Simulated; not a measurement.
## Geometry relaxation of C2H4NOSi

The run: geometry relaxation of C2H4NOSi, multiplicity 2. Method and program: wB97X-V/def2-SVP, UKS.

The geometry comes from this level: PBE0-D4/def2-TZVP. Figures and captions count atoms from 1; the log counts them from 0 in places.

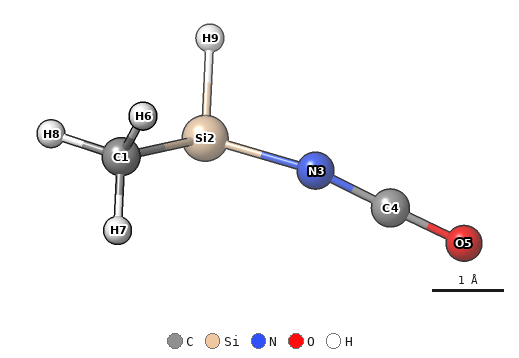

**Figure 1.** The input geometry (ball-and-stick view, seen at a tilt; atoms are numbered from 1 in the order of the input). Bond lengths as drawn: C–H 1.09 Å, C–N 1.19 Å, C–O 1.17 Å, C–Si 1.87 Å, H–Si 1.49 Å and N–Si 1.71 Å.

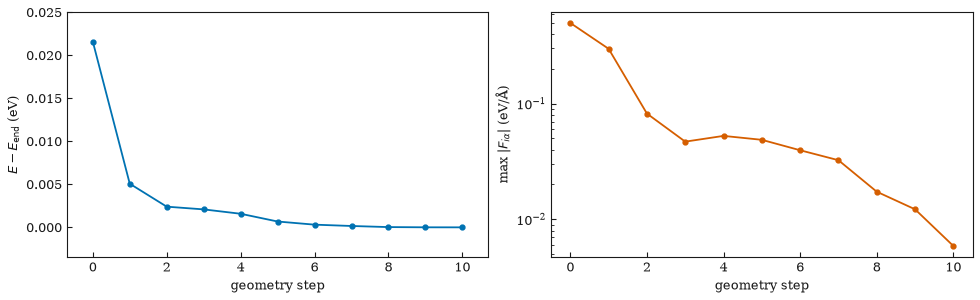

**Figure 2.** Progress of the relaxation, step by step (the first geometry is step 0 here and step 1 in the log).

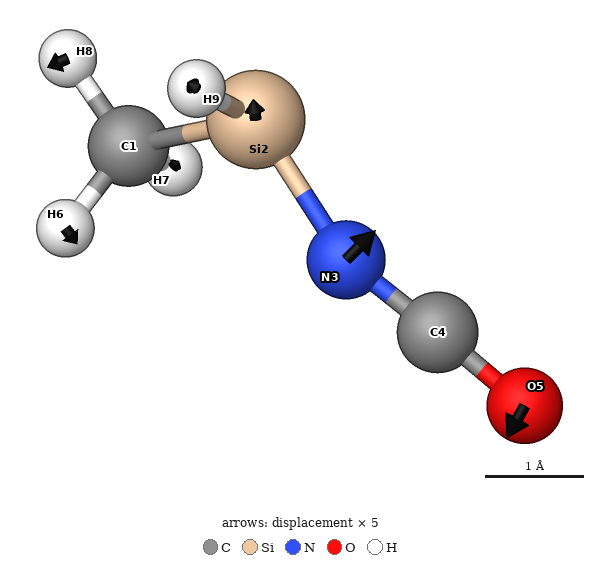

**Figure 3.** The starting structure with the displacements as black arrows, magnified 5 times (ball-and-stick view, seen at a tilt). The two geometries are laid on each other by the best rigid fit. After 10 geometry steps the energy has fallen by 0.022 eV. Largest force component: 0.5 eV/Å at the start, 0.0059 eV/Å at the end. The atom that moves furthest after the best rigid fit is N3 (0.087 Å). By element the largest moves are N 0.087 Å, O 0.077 Å, H 0.047 Å, Si 0.044 Å, C 0.013 Å. Distances before and after: Si2–N3 1.715 → 1.735 Å, C1–Si2 1.865 → 1.878 Å, C1–H6 1.094 → 1.104 Å, N3–C4 1.195 → 1.200 Å. Among the angles that change: Si2–N3–C4 161.1° → 167.5°. (Atoms are counted from 1 in the order of the input.)

The input and output of the run follow.

### Input file
```yaml
crystal:
  periodic: [false, false, false]
  atoms:
    - symbol: C
      position_ang: [-0.230800, 0.936500, 1.233300]
    - symbol: Si
      position_ang: [-0.019100, 0.717300, -0.606900]
    - symbol: N
      position_ang: [0.147000, -0.951200, -0.966600]
    - symbol: C
      position_ang: [-0.027700, -2.022300, -1.465700]
    - symbol: O
      position_ang: [-0.174100, -3.081100, -1.930900]
    - symbol: H
      position_ang: [0.625000, 0.510600, 1.765400]
    - symbol: H
      position_ang: [-1.138100, 0.442600, 1.585600]
    - symbol: H
      position_ang: [-0.298200, 1.998600, 1.479400]
    - symbol: H
      position_ang: [1.204500, 1.402700, -1.110500]
basis:
  gaussian:
    orbitals: def2-SVP
relax: {}
magnetization:
  spin_polarized: true
  initial_magnetization: 1
hamiltonian:
  xc: {name: wB97X-V}
```

Launch command:
```bash
dft run run.yaml --threads 1 --pin off --max-ram 3480MiB --events-out events.jsonl --progress --plain --runs-dir runs
```

### Log
```
The last accepted step is kept in runs//last_step.txt (removed where the run ends without a failure and the disk answers)
Functional definition: wB97X-V
  name "wB97X-V"
  parameter omega = 0.3/bohr
  parameter cx = 0.167
  parameter cx1 = 0.603
  parameter cx2 = 1.194
  parameter css0 = 0.556
  parameter css1 = -0.257
  parameter cos0 = 1.219
  parameter cos1 = -1.850
  parameter b = 6.0
  parameter c = 0.01
  exchange = spin_sum(e_x_unif_sr(omega)*poly(b97_u_x, 1 - cx, cx1, cx2)) + cx*exact_x_sr(omega) + exact_x_lr(omega)
  correlation = spin_sum(e_c_pw_same_spin*poly(b97_u_same, css0, css1))
      + integral(e_c_pw_opposite_spin*poly(b97_u_opposite, cos0, cos1)) + vv10(b, c)
1015 factors; integrals over basis functions are off by at most 4.4e-4 eV
323 factors; integrals over basis functions are off by at most 1.1e-6 eV
mean field evaluation 1: about -13538.9782 eV, gradient 3.4e1 eV
mean field evaluation 2: about -13540.0372 eV, gradient 3.2e1 eV
mean field evaluation 4: about -13543.7427 eV, gradient 1.9e0 eV
mean field evaluation 8: about -13543.7821 eV, gradient 4.9e-2 eV
mean field evaluation 16: about -13543.7822 eV, gradient 1.4e-4 eV
mean field -13543.78220044 eV, -497.7248155607 hartree, gradient 6.3e-5 eV, S^2 0.752083; 0 other end points of the search recorded, 0 dependent functions left out
the calculation of the forces begins
reference -13543.78219940 eV, -497.7248155226 hartree; 23, 22 occupied and 71, 72 virtual orbitals, 1015 factors
relax step   1: F+E_penalty+E_count = -13543.78220044 eV  Δ(F+E_penalty+E_count) = +0.000e0 eV  max|allowed force component| = 4.975e-1 eV/Å  Δτ_max = 0.0000 Å  (32 SCF iters, accepted)
these checks for a lower state are left out or cut short: starts, cluster_reference, orbital_swaps, neighbouring_geometries, increment
1015 factors; integrals over basis functions are off by at most 4.5e-4 eV
323 factors; integrals over basis functions are off by at most 1.2e-6 eV
mean field -13543.79872781 eV, -497.7254229306 hartree, gradient 1.3e-5 eV, S^2 0.752122; 0 other end points of the search recorded, 0 dependent functions left out
[... from here on the field's lines of each further geometry are left out, up to the last ...]
relax step   2: F+E_penalty+E_count = -13543.79872781 eV  Δ(F+E_penalty+E_count) = -1.653e-2 eV  max|allowed force component| = 2.974e-1 eV/Å  Δτ_max = 0.0218 Å  (38 SCF iters, accepted)
relax step   3: F+E_penalty+E_count = -13543.80139465 eV  Δ(F+E_penalty+E_count) = -2.667e-3 eV  max|allowed force component| = 8.195e-2 eV/Å  Δτ_max = 0.0113 Å  (34 SCF iters, accepted)
relax step   4: F+E_penalty+E_count = -13543.80171219 eV  Δ(F+E_penalty+E_count) = -3.175e-4 eV  max|allowed force component| = 4.688e-2 eV/Å  Δτ_max = 0.0038 Å  (31 SCF iters, accepted)
relax step   5: F+E_penalty+E_count = -13543.80222020 eV  Δ(F+E_penalty+E_count) = -5.080e-4 eV  max|allowed force component| = 5.257e-2 eV/Å  Δτ_max = 0.0182 Å  (36 SCF iters, accepted)
relax step   6: F+E_penalty+E_count = -13543.80312092 eV  Δ(F+E_penalty+E_count) = -9.007e-4 eV  max|allowed force component| = 4.862e-2 eV/Å  Δτ_max = 0.0272 Å  (35 SCF iters, accepted)
relax step   7: F+E_penalty+E_count = -13543.80348717 eV  Δ(F+E_penalty+E_count) = -3.663e-4 eV  max|allowed force component| = 3.950e-2 eV/Å  Δτ_max = 0.0247 Å  (35 SCF iters, accepted)
relax step   8: F+E_penalty+E_count = -13543.80364085 eV  Δ(F+E_penalty+E_count) = -1.537e-4 eV  max|allowed force component| = 3.241e-2 eV/Å  Δτ_max = 0.0155 Å  (37 SCF iters, accepted)
relax step   9: F+E_penalty+E_count = -13543.80376924 eV  Δ(F+E_penalty+E_count) = -1.284e-4 eV  max|allowed force component| = 1.732e-2 eV/Å  Δτ_max = 0.0203 Å  (35 SCF iters, accepted)
relax step  10: F+E_penalty+E_count = -13543.80379469 eV  Δ(F+E_penalty+E_count) = -2.545e-5 eV  max|allowed force component| = 1.220e-2 eV/Å  Δτ_max = 0.0070 Å  (29 SCF iters, accepted)
the calculation of the forces begins
reference -13543.80379945 eV, -497.7256093099 hartree; 23, 22 occupied and 71, 72 virtual orbitals, 1015 factors
relax step  11: F+E_penalty+E_count = -13543.80380049 eV  Δ(F+E_penalty+E_count) = -5.801e-6 eV  max|allowed force component| = 5.886e-3 eV/Å  Δτ_max = 0.0015 Å  (26 SCF iters, accepted)
1015 factors; integrals over basis functions are off by at most 4.6e-4 eV
323 factors; integrals over basis functions are off by at most 1.3e-6 eV
mean field evaluation 96: about -13543.8038 eV, gradient 2.8e-3 eV
mean field -13543.80380049 eV, -497.7256093482 hartree, gradient 4.4e-5 eV, S^2 0.752136; 1 other end points of the search recorded, 0 dependent functions left out
the calculation of the forces begins
reference -13543.80379945 eV, -497.7256093099 hartree; 23, 22 occupied and 71, 72 virtual orbitals, 1015 factors
Total energy: -13543.80379945 eV, -497.7256093099 hartree
Atom 0 at    -0.230297     0.936652     1.235250 Å, force     0.000240    -0.003678     0.001911 eV/Å
Atom 1 at    -0.022581     0.758533    -0.622901 Å, force     0.000604     0.005886    -0.002296 eV/Å
Atom 2 at     0.089325    -0.924995    -1.025523 Å, force     0.000370    -0.001352     0.001585 eV/Å
Atom 3 at    -0.031874    -2.034822    -1.466419 Å, force     0.000433     0.001738     0.001322 eV/Å
Atom 4 at    -0.133648    -3.124364    -1.881282 Å, force    -0.000389    -0.001598    -0.001082 eV/Å
Atom 5 at     0.622619     0.469675     1.758112 Å, force    -0.001408    -0.000009     0.000018 eV/Å
Atom 6 at    -1.155936     0.447794     1.578676 Å, force     0.001017     0.001314     0.001718 eV/Å
Atom 7 at    -0.273433     2.000691     1.519519 Å, force    -0.000983    -0.001505    -0.002109 eV/Å
Atom 8 at     1.224325     1.424536    -1.112332 Å, force     0.000115    -0.000796    -0.001068 eV/Å
Dipole moment:    -0.024436     0.430820     0.294173 e Å
```

### Trajectory as extended XYZ (Å, eV, eV/Å), 11 frames, from step=1 to step=11
```
9
Properties=species:S:1:pos:R:3:forces:R:3 step=1 energy=-13543.78220
C    -0.2308    0.9365    1.2333    0.0132   0.0229  -0.1415
Si   -0.0191    0.7173   -0.6069   -0.0412   0.4975  -0.0514
N     0.1470   -0.9512   -0.9666    0.0707   0.1513   0.1385
C    -0.0277   -2.0223   -1.4657   -0.0111  -0.3738  -0.1229
O    -0.1741   -3.0811   -1.9309   -0.0595  -0.4139  -0.1877
H     0.6250    0.5106    1.7654    0.2631  -0.1374   0.1677
H    -1.1381    0.4426    1.5856   -0.2914  -0.1614   0.1288
H    -0.2982    1.9986    1.4794   -0.0261   0.3310   0.1027
H     1.2045    1.4027   -1.1105    0.0823   0.0838  -0.0343
9
Properties=species:S:1:pos:R:3:forces:R:3 step=2 energy=-13543.79873
C    -0.2314    0.9433    1.2379    0.0121  -0.0048  -0.0009
Si   -0.0124    0.7206   -0.6086   -0.0401   0.2932  -0.0326
N     0.1451   -0.9589   -0.9736   -0.0294  -0.2974  -0.1127
C    -0.0300   -2.0375   -1.4749    0.0443   0.0103   0.0434
O    -0.1763   -3.1003   -1.9410   -0.0024  -0.0036  -0.0031
H     0.6294    0.5147    1.7750    0.0655  -0.0342   0.0536
H    -1.1438    0.4431    1.5920   -0.0702  -0.0425   0.0307
H    -0.3022    2.0114    1.4902   -0.0039   0.0797   0.0193
H     1.2100    1.4173   -1.1139    0.0241  -0.0006   0.0024
9
Properties=species:S:1:pos:R:3:forces:R:3 step=3 energy=-13543.80140
C    -0.2310    0.9447    1.2386   -0.0118  -0.0052   0.0265
Si   -0.0178    0.7288   -0.6142    0.0287   0.0554   0.0232
N     0.1402   -0.9603   -0.9791   -0.0513  -0.0819  -0.0717
C    -0.0298   -2.0417   -1.4765    0.0384   0.0391   0.0463
O    -0.1713   -3.1069   -1.9389   -0.0007   0.0000   0.0004
H     0.6303    0.5098    1.7759   -0.0080   0.0037  -0.0149
H    -1.1470    0.4451    1.5933    0.0085   0.0053  -0.0005
H    -0.2979    2.0147    1.4961   -0.0002  -0.0086  -0.0025
H     1.2127    1.4194   -1.1121   -0.0035  -0.0077  -0.0068
9
Properties=species:S:1:pos:R:3:forces:R:3 step=4 energy=-13543.80171
C    -0.2320    0.9446    1.2392    0.0022   0.0010   0.0060
Si   -0.0168    0.7324   -0.6146    0.0129  -0.0141   0.0143
N     0.1379   -0.9593   -0.9811   -0.0469   0.0200  -0.0379
C    -0.0299   -2.0416   -1.4758    0.0325   0.0068   0.0307
O    -0.1694   -3.1081   -1.9360   -0.0023  -0.0052  -0.0026
H     0.6296    0.5073    1.7738   -0.0056   0.0031  -0.0054
H    -1.1480    0.4449    1.5936    0.0085   0.0036  -0.0079
H    -0.2974    2.0140    1.4993    0.0007  -0.0091  -0.0016
H     1.2146    1.4195   -1.1153   -0.0021  -0.0061   0.0044
9
Properties=species:S:1:pos:R:3:forces:R:3 step=5 energy=-13543.80222
C    -0.2304    0.9438    1.2391    0.0212  -0.0164  -0.0127
Si   -0.0105    0.7350   -0.6143   -0.0005   0.0212   0.0022
N     0.1296   -0.9541   -0.9904   -0.0194   0.0496  -0.0064
C    -0.0344   -2.0403   -1.4760    0.0205   0.0023   0.0254
O    -0.1728   -3.1098   -1.9283   -0.0052  -0.0526  -0.0239
H     0.6339    0.5196    1.7786    0.0158  -0.0107  -0.0037
H    -1.1394    0.4299    1.5881   -0.0230   0.0011   0.0085
H    -0.3111    2.0113    1.4989   -0.0110   0.0175   0.0049
H     1.2237    1.4184   -1.1125    0.0016  -0.0121   0.0057
9
Properties=species:S:1:pos:R:3:forces:R:3 step=6 energy=-13543.80312
C    -0.2292    0.9411    1.2373    0.0040  -0.0030  -0.0288
Si   -0.0100    0.7480   -0.6183    0.0142  -0.0217   0.0042
N     0.1116   -0.9404   -1.0056   -0.0121   0.0486  -0.0012
C    -0.0384   -2.0365   -1.4721    0.0001  -0.0194   0.0076
O    -0.1665   -3.1147   -1.9082    0.0046  -0.0083  -0.0055
H     0.6389    0.5184    1.7716    0.0115  -0.0101   0.0004
H    -1.1351    0.4177    1.5805   -0.0179  -0.0029   0.0133
H    -0.3194    2.0056    1.5063   -0.0020   0.0151   0.0085
H     1.2364    1.4145   -1.1085   -0.0024   0.0017   0.0014
9
Properties=species:S:1:pos:R:3:forces:R:3 step=7 energy=-13543.80349
C    -0.2301    0.9387    1.2340    0.0026   0.0022   0.0068
Si   -0.0102    0.7579   -0.6228   -0.0084  -0.0116   0.0032
N     0.0953   -0.9283   -1.0196   -0.0022  -0.0211  -0.0173
C    -0.0401   -2.0340   -1.4680   -0.0028  -0.0054   0.0045
O    -0.1560   -3.1203   -1.8887    0.0077   0.0395   0.0136
H     0.6388    0.5069    1.7610   -0.0019  -0.0014   0.0027
H    -1.1369    0.4155    1.5776    0.0004   0.0016  -0.0085
H    -0.3157    2.0009    1.5156    0.0070  -0.0035  -0.0070
H     1.2433    1.4162   -1.1061   -0.0023  -0.0004   0.0020
9
Properties=species:S:1:pos:R:3:forces:R:3 step=8 energy=-13543.80364
C    -0.2301    0.9376    1.2345    0.0001   0.0060  -0.0009
Si   -0.0159    0.7598   -0.6232    0.0079  -0.0241   0.0065
N     0.0915   -0.9260   -1.0216   -0.0059  -0.0019  -0.0098
C    -0.0376   -2.0335   -1.4667   -0.0004  -0.0155  -0.0025
O    -0.1467   -3.1215   -1.8848    0.0037   0.0324   0.0115
H     0.6342    0.4931    1.7588   -0.0120   0.0019  -0.0026
H    -1.1439    0.4253    1.5766    0.0099   0.0112   0.0004
H    -0.3003    2.0011    1.5167   -0.0004  -0.0154   0.0003
H     1.2374    1.4177   -1.1072   -0.0029   0.0052  -0.0029
9
Properties=species:S:1:pos:R:3:forces:R:3 step=9 energy=-13543.80377
C    -0.2299    0.9371    1.2354   -0.0075   0.0049   0.0147
Si   -0.0212    0.7582   -0.6226    0.0046  -0.0055   0.0008
N     0.0902   -0.9262   -1.0229   -0.0052   0.0062   0.0000
C    -0.0334   -2.0345   -1.4670    0.0055  -0.0105  -0.0016
O    -0.1365   -3.1230   -1.8845   -0.0024   0.0064   0.0017
H     0.6264    0.4762    1.7592   -0.0173   0.0085  -0.0069
H    -1.1533    0.4431    1.5791    0.0168   0.0038  -0.0037
H    -0.2812    2.0017    1.5183    0.0065  -0.0171  -0.0042
H     1.2274    1.4212   -1.1118   -0.0009   0.0032  -0.0007
9
Properties=species:S:1:pos:R:3:forces:R:3 step=10 energy=-13543.80379
C    -0.2305    0.9364    1.2350    0.0029   0.0022   0.0122
Si   -0.0222    0.7587   -0.6231   -0.0014  -0.0010   0.0019
N     0.0894   -0.9252   -1.0244   -0.0007   0.0008  -0.0014
C    -0.0323   -2.0346   -1.4663    0.0037  -0.0007  -0.0002
O    -0.1340   -3.1238   -1.8820   -0.0021  -0.0023  -0.0008
H     0.6229    0.4706    1.7588   -0.0058   0.0032  -0.0067
H    -1.1555    0.4465    1.5793    0.0062   0.0074  -0.0045
H    -0.2743    2.0009    1.5185   -0.0031  -0.0095  -0.0005
H     1.2250    1.4241   -1.1127    0.0004  -0.0001   0.0000
9
Properties=species:S:1:pos:R:3:forces:R:3 step=11 energy=-13543.80380
C    -0.2303    0.9367    1.2352    0.0002  -0.0037   0.0019
Si   -0.0226    0.7585   -0.6229    0.0006   0.0059  -0.0023
N     0.0893   -0.9250   -1.0255    0.0004  -0.0014   0.0016
C    -0.0319   -2.0348   -1.4664    0.0004   0.0017   0.0013
O    -0.1336   -3.1244   -1.8813   -0.0004  -0.0016  -0.0011
H     0.6226    0.4697    1.7581   -0.0014   0.0000   0.0000
H    -1.1559    0.4478    1.5787    0.0010   0.0013   0.0017
H    -0.2734    2.0007    1.5195   -0.0010  -0.0015  -0.0021
H     1.2243    1.4245   -1.1123    0.0001  -0.0008  -0.0011
```

### Results in brief

| quantity | value |
| --- | --- |
| outcome | converged |
| total energy | −497.725609 hartree |
| basis functions | 94 |
| largest force | 0.006 eV/Å |
| ⟨S²⟩ | 0.752 |
| SCF solution under orbital rotations | stable |
| dipole moment | 2.51 D |
| hardware | 1 thread of Arm Neoverse V1, 24 GiB of memory available, shared host |
| wall time | 3.7 min |
| peak memory | 0.4 GiB |
